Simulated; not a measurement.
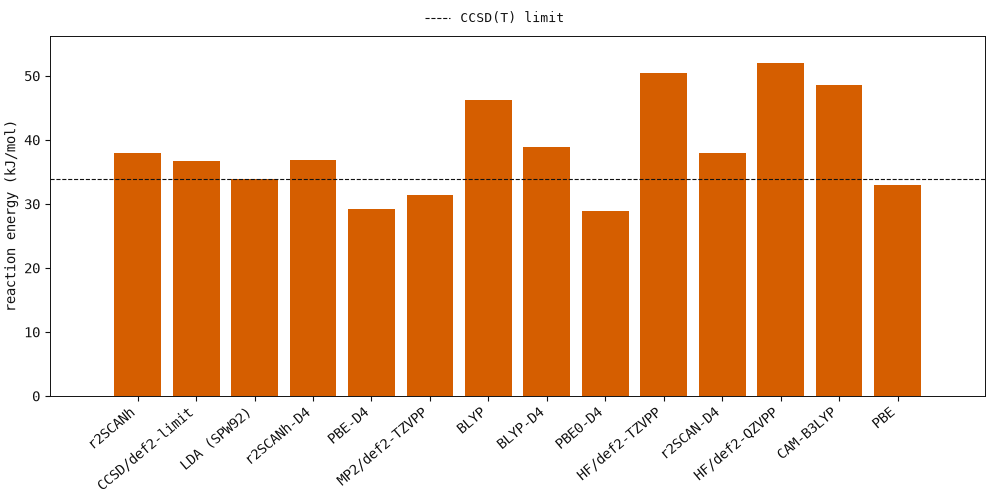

Electronic reaction energy of CH₃FSSi (F[SiH]1CS1) + HCl (Cl) → CH₃ClSSi (Cl[SiH]1CS1) + HF (F) (SMILES in brackets) at several levels (functionals in def2-TZVPP unless a basis is named), isolated molecules at PBE0-D4 triple-zeta geometries, minima by their frequencies, no zero-point or thermal terms. The line is frozen-core CCSD(T) at the basis limit (MP2 extrapolated from triple and quadruple zeta, plus CCSD(T) less MP2 in a smaller set). No dispersion term is added to r2SCANh, BLYP, CAM-B3LYP and PBE. The distance of MP2/def2-TZVPP to the limit includes basis error. The limit lies 4.1 kJ/mol from CCSD(T)/def2-TZVPP, so the line itself is uncertain by a part of that.

### What do zero-point energy and temperature add?

Zero-point change 3.9 kJ/mol; at 298.15 K and 1 bar the CCSD(T) limit plus thermal terms gives an enthalpy of reaction of 38.6 and a free energy of 38.9 kJ/mol (harmonic PBE0-D4 modes, ideal gas).

### Give the values.

```csv
level,kJ/mol,less CCSD(T) limit
r2SCANh,37.9,4.0
CCSD/def2-limit,36.8,2.8
LDA (SPW92),33.8,−0.1
r2SCANh-D4,36.9,3.0
PBE-D4,29.2,−4.7
MP2/def2-TZVPP,31.4,−2.5
BLYP,46.3,12.4
BLYP-D4,38.8,4.9
PBE0-D4,28.9,−5.0
HF/def2-TZVPP,50.5,16.6
r2SCAN-D4,37.9,4.0
HF/def2-QZVPP,52.0,18.1
CAM-B3LYP,48.6,14.7
PBE,32.9,−1.0
CCSD(T) limit,33.9,0.0
```
